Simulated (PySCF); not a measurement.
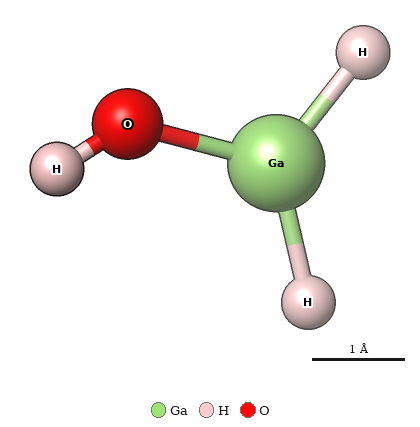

*The structure (ball-and-stick view, seen at a tilt). Sticks mark near contacts.*

Bond lengths as drawn: Ga–H 1.56 to 1.57 Å, Ga–O 1.76 Å and H–O 0.94 Å.

Run report: GaH₃O, frequency calculation

The run: frequency calculation of GaH₃O (GaH2(OH)), SMILES [H][Ga]([H])[OH]. Method and program: HF/6-31G, RHF, sfX2C (PySCF 2.14.0).

The geometry was optimised with HF/6-31G symmetrised.

Input file (run.py)
```python
from pyscf import gto, symm
from pyscf.hessian import thermo

mol = gto.Mole()
mol.atom = [
    ('Ga', (0.198405, 0.255245, -0.063587)),
    ('H', (1.741140, -0.034862, -0.119106)),
    ('H', (-0.495264, 1.633286, -0.279344)),
    ('O', (-0.894108, -1.086552, 0.274262)),
    ('H', (-0.777753, -2.007442, 0.443554)),
]
mol.max_memory = 1860
mol.verbose = 3
mol.basis = '6-31g'
mol.build()

mf = mol.RHF()
mf = mf.x2c()
mf.kernel()

energy = mf.e_tot
print('E = %.10f Eh' % energy)
hess = mf.Hessian().kernel()
modes = thermo.harmonic_analysis(mol, hess)
thermo.dump_normal_mode(mol, modes)
symm.geom.TOLERANCE = 1e-3  # for the symmetry number
th = thermo.thermo(mf, modes['freq_au'], 800, 101325)
thermo.dump_thermo(mol, th)
```

Hardware: 1 thread of Intel Xeon @ 2.50GHz (Skylake/Cascade Lake), 189 GiB of memory available, shared host.

Launch command:
```bash
OMP_NUM_THREADS=1 python run.py
```

Output
```
converged SCF energy = -2014.61338651897
E = -2014.6133865190 Eh
Mode                                 0                   1                   2
Irrep
Freq [cm^-1]                      462.6859            520.7742            627.4639
Reduced mass [au]                   1.1142              1.0646              1.5593
Force const [Dyne/A]                0.1405              0.1701              0.3617
Char temp [K]                     665.7021            749.2782            902.7808
Normal mode                   x     y     z       x     y     z       x     y     z
       0  Ga                -0.00 -0.00 -0.01    0.01 -0.01  0.00    0.03  0.00 -0.00
       1   H                 0.02  0.04  0.23    0.09  0.52 -0.11    0.06  0.31 -0.06
       2   H                -0.01 -0.04 -0.20   -0.45 -0.21  0.07   -0.41 -0.20  0.07
       3   O                 0.01  0.01  0.08    0.02  0.04 -0.01   -0.14 -0.03  0.02
       4   H                -0.06 -0.17 -0.87   -0.63 -0.02  0.05    0.54  0.03 -0.04
Mode                                 3                   4                   5
Irrep
Freq [cm^-1]                      660.1952            767.0792            810.3633
Reduced mass [au]                   1.0749              2.8386              1.0956
Force const [Dyne/A]                0.2760              0.9841              0.4239
Char temp [K]                     949.8738           1103.6561           1165.9324
Normal mode                   x     y     z       x     y     z       x     y     z
       0  Ga                 0.00  0.01  0.03    0.02  0.04 -0.01    0.00  0.00 -0.00
       1   H                -0.05 -0.13 -0.66   -0.04 -0.28  0.06    0.14  0.64 -0.13
       2   H                -0.05 -0.13 -0.68   -0.07 -0.02  0.01    0.59  0.31 -0.10
       3   O                -0.00 -0.01 -0.03   -0.07 -0.16  0.04   -0.04 -0.06  0.01
       4   H                -0.00 -0.01 -0.07   -0.44 -0.20  0.07   -0.05 -0.06  0.02
Mode                                 6                   7                   8
Irrep
Freq [cm^-1]                     1985.6532           2039.1602           4160.3720
Reduced mass [au]                   1.0238              1.0179              1.0694
Force const [Dyne/A]                2.3783              2.4938             10.9061
Char temp [K]                    2856.9128           2933.8975           5985.8490
Normal mode                   x     y     z       x     y     z       x     y     z
       0  Ga                -0.01  0.01  0.00   -0.00  0.01 -0.00   -0.00 -0.00  0.00
       1   H                 0.95 -0.18 -0.03   -0.18  0.06  0.00   -0.00 -0.00  0.00
       2   H                 0.05 -0.17  0.03    0.45 -0.85  0.13    0.00 -0.00  0.00
       3   O                -0.00 -0.00  0.00    0.00  0.00 -0.00   -0.00  0.06 -0.01
       4   H                -0.00 -0.00  0.00   -0.00  0.00 -0.00    0.10 -0.94  0.17
temperature 800.0000 [K]
pressure 101325.00 [Pa]
Rotational constants [GHz] 116.35759 10.73816 9.83091
Symmetry number 1
Zero-point energy (ZPE) 0.02741 [Eh]   71977.792 [J/mol]
                           tot       elec      trans        rot        vib
Entropy [J/mol/K]       333.166      0.000    185.207     99.327     48.631
Cv [J/mol/K]             75.942      0.000     12.472     12.472     50.999
Cp [J/mol/K]             84.256      0.000     20.786     12.472     50.999
Internal energy [J/mol]                      9977.352   9977.352  94696.883
Internal energy [Eh]   -2014.56972  -2014.61339
Enthalpy [J/mol]                            16628.920   9977.352  94696.883
Enthalpy [Eh]          -2014.56718
Gibbs free energy [J/mol]                  -131536.920 -69484.596  55792.107
Gibbs free energy [Eh] -2014.66870
```

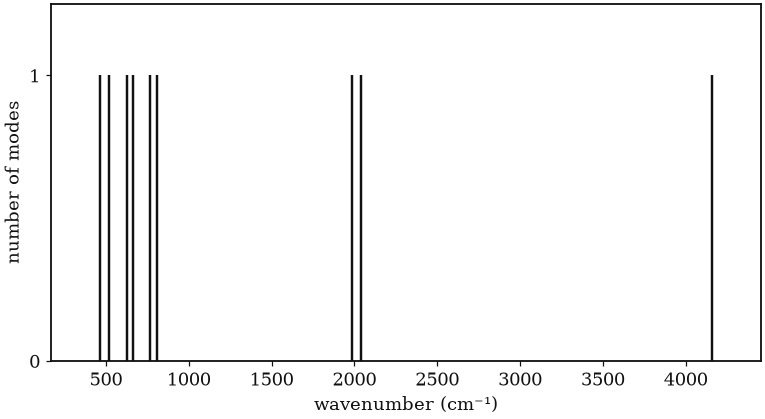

*Harmonic vibrational wavenumbers from the force constants; neighbouring modes closer than 17 cm⁻¹ are counted in one stick.*

9 modes from 463 to 4160 cm⁻¹, none imaginary.

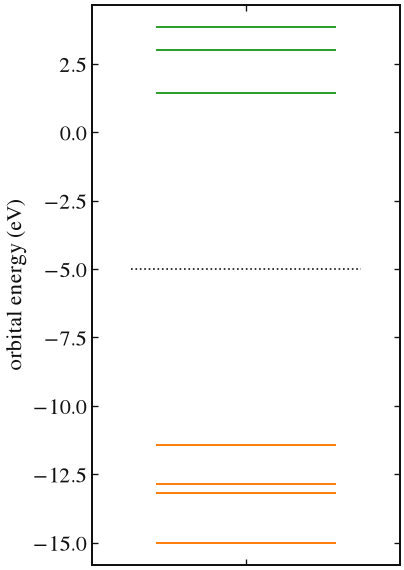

*Orbital energies near the frontier; the dotted line parts filled from empty levels, and levels within 0.02 eV of each other stand side by side.*

Highest filled −11.44 eV, lowest empty 1.44 eV, 12.88 eV apart.

Key numbers

| quantity | value |
| --- | --- |
| outcome | converged |
| total energy | −2014.613387 hartree |
| basis functions | 42 |
| HOMO | −11.44 eV |
| LUMO | 1.44 eV |
| zero-point energy | 0.027415 hartree |
| dipole moment | 1.68 D |
| wavenumbers, lowest and highest | 463 and 4160 cm⁻¹ |
| wall time | 68 s |
| peak memory | 0.19 GiB |
